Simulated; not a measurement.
```xyz
30

Ru    0.2789   -0.4961    1.2283
C    -1.1569   -1.7019    1.2323
O    -2.0329   -2.4598    1.2711
C    -0.9003    1.0715    0.6359
O    -1.5924    1.8907    1.1249
Ru   -0.2787    0.4952   -1.2285
C     1.1543    1.7043   -1.2309
O     2.0289    2.4639   -1.2690
C     0.9022   -1.0719   -0.6365
O     1.5950   -1.8907   -1.1247
C     2.1830    0.5659    1.9554
C     2.3964   -0.8564    1.9790
C     1.4459   -1.4419    2.8789
C     0.6425   -0.3726    3.4289
C     1.1114    0.8605    2.8630
C    -0.6570    0.4552   -3.4286
C    -1.0553   -0.8241   -2.9160
C    -2.1351   -0.6262   -1.9891
C    -2.4218    0.7808   -1.9480
C    -1.5088    1.4560   -2.8249
H     2.7622    1.2978    1.3788
H     3.1483   -1.4045    1.3961
H     1.3653   -2.5062    3.1334
H    -0.1540   -0.4818    4.1756
H     0.7045    1.8578    3.0764
H     0.1269    0.6391   -4.1741
H    -0.5990   -1.7882   -3.1765
H    -2.6714   -1.4121   -1.4429
H    -3.1964    1.2624   -1.3367
H    -1.4856    2.5334   -3.0316
```

Geometry: PBE-D4/def2-SVP; core potentials replace the inner electrons of Ru.

Computed with an electronic-structure code, UKS PBE0-D4/def2-TZVP.

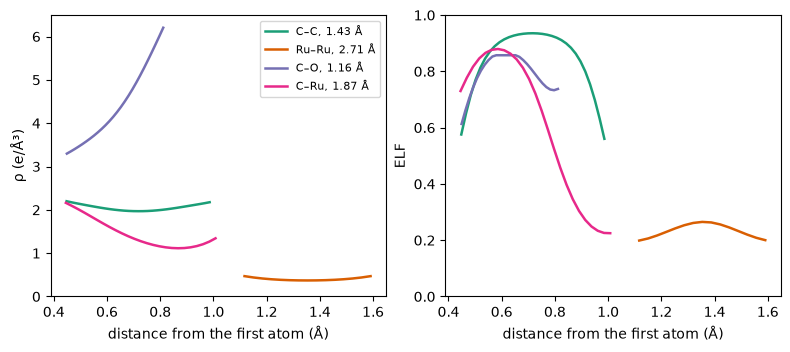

C₁₄H₁₀O₄Ru₂ (charge +1, doublet). Electron density and ELF along straight lines between neighbouring atoms. The curves leave out the atomic cores.

What can be read from the curves?

Answer. C–C (1.43 Å): ρ is about 2 e/Å³ halfway; the ELF peaks at about 0.95 between the atoms (a covalent bond).
Ru–Ru (2.71 Å): ρ at the midpoint is about 0.37 e/Å³; the ELF is about 0.25 at the midpoint.
C–O (1.16 Å): the density is about 3.9 e/Å³ at the midpoint; the ELF peaks at about 0.85 between the atoms: a multiple bond.
C–Ru (1.87 Å): ρ at the midpoint is about 1.2 e/Å³; the ELF peaks at about 0.90 in the valence shell of C, 0.6 Å from its nucleus, and is about 0.25 at the midpoint.

Cost: the PBE0-D4/def2-TZVP single point behind this (30 atoms in its input) took 5.5 s of wall time on one NVIDIA H100 GPU, with 2 threads of AMD EPYC 7R13. The command was `dft run in.yaml --threads 2 --pin off --events-out ev --progress --plain --max-ram 31744MiB --backend cuda --devices 0, --max-vram 18GiB`. The host and GPU were shared, and the program was a development build.
